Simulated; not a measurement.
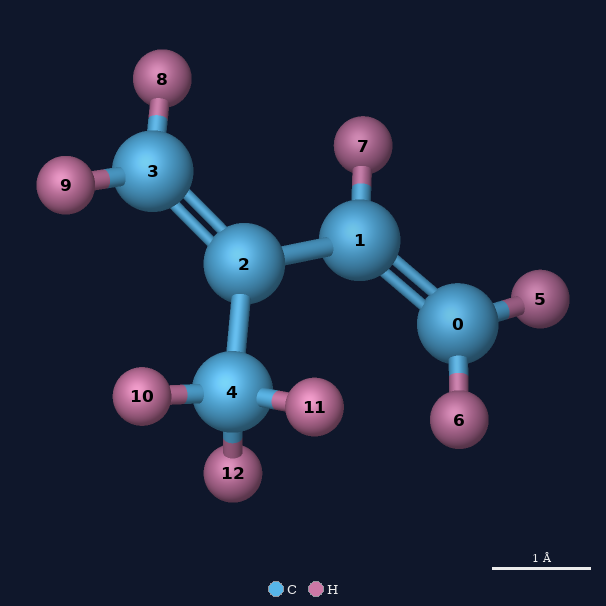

The structure as it stands in the input. Atoms are numbered from 0, in the order of the input.

Input file:

```yaml
crystal:
  periodic: [false, false, false]
  atoms:
    - {symbol: C, position_ang: [-1.943321, 0.064998, -0.417199]}
    - {symbol: C, position_ang: [-0.968588, 0.495127, 0.381978]}
    - {symbol: C, position_ang: [0.439224, 0.126478, 0.278849]}
    - {symbol: C, position_ang: [1.319496, 0.631362, 1.147990]}
    - {symbol: C, position_ang: [0.855917, -0.813649, -0.807171]}
    - {symbol: H, position_ang: [-2.967529, 0.387109, -0.274120]}
    - {symbol: H, position_ang: [-1.755711, -0.619022, -1.237159]}
    - {symbol: H, position_ang: [-1.213293, 1.181050, 1.189629]}
    - {symbol: H, position_ang: [1.006500, 1.312232, 1.931970]}
    - {symbol: H, position_ang: [2.372871, 0.380390, 1.101503]}
    - {symbol: H, position_ang: [1.928526, -1.004099, -0.769512]}
    - {symbol: H, position_ang: [0.613190, -0.406050, -1.792931]}
    - {symbol: H, position_ang: [0.333217, -1.770623, -0.719127]}
basis:
  gaussian: {orbitals: "6-31G*"}
hamiltonian: {xc: {name: BLYP}}
md: {timestep: 1 fs, n_steps: 30, ensemble: nvt_nose_hoover, temperature: 1500, initial_velocities: maxwell_boltzmann, seed: 736}
```

It was started with:

```sh
dft run in.yaml --threads 4 --pin off --events-out ev --progress --plain --max-ram 10444MiB
```

Result (its end):

```
mean field -5309.95853715 eV, -195.1373770211 hartree, gradient 2.5e-5 eV, S^2 0.000000; 0 other end points of the search recorded, 0 dependent functions left out
the calculation of the forces begins
reference -5309.95883289 eV, -195.1373878893 hartree; 19, 19 occupied and 72, 72 virtual orbitals, 1179 factors
1179 factors; their error is unknown
mean field -5309.95853715 eV, -195.1373770211 hartree, gradient 2.5e-5 eV, S^2 0.000000; 1 other end points of the search recorded, 0 dependent functions left out
the calculation of the forces begins
reference -5309.95883289 eV, -195.1373878893 hartree; 19, 19 occupied and 72, 72 virtual orbitals, 1179 factors
md step    30: t =    30.00 fs  T =   513.3 K  F+E_penalty+E_count = -5309.95853715 eV  E_kin = 0.729832 eV  conserved = -5309.27273425 eV  (53 SCF iters)
Total energy: -5309.95883289 eV, -195.1373878893 hartree
Atom 0 at    -1.925619     0.073464    -0.483215 Å, force    -0.065351    -1.029978     0.255748 eV/Å
Atom 1 at    -1.001804     0.461144     0.393050 Å, force     1.059472     2.937971     2.453170 eV/Å
Atom 2 at     0.513323     0.148149     0.252923 Å, force    -1.468136     1.255306     2.891146 eV/Å
Atom 3 at     1.363595     0.695817     1.241294 Å, force     1.529072    -3.314297    -2.555874 eV/Å
Atom 4 at     0.759075    -0.832030    -0.847313 Å, force     3.702980    -1.382324     0.295519 eV/Å
Atom 5 at    -2.935632     0.440857    -0.310202 Å, force    -0.340931    -0.505922    -0.508305 eV/Å
Atom 6 at    -1.611943    -0.784812    -1.103108 Å, force    -0.987186     0.611685    -0.529831 eV/Å
Atom 7 at    -1.440430     1.224430     1.307303 Å, force     1.750189    -1.806685    -2.319849 eV/Å
Atom 8 at     1.076650     1.360422     1.994992 Å, force    -1.185945     1.148365     1.082729 eV/Å
Atom 9 at     2.459423     0.335580     1.454866 Å, force    -1.707322     0.596028    -1.063837 eV/Å
Atom 10 at     1.845555    -0.961548    -1.148667 Å, force    -0.487991     0.880704     0.294308 eV/Å
Atom 11 at     0.249297    -0.762789    -1.760584 Å, force    -1.087192     1.227074    -1.543687 eV/Å
Atom 12 at     0.605243    -1.894328    -0.674185 Å, force    -0.711659    -0.617927     1.248764 eV/Å
Dipole moment:     0.022128    -0.117358    -0.021820 e Å
```

The run converged.

Cost: the run behind this (13 atoms in its input) took 30 s of wall time on 4 threads of Arm Neoverse V1. The host was shared with other jobs. The program was a development build.
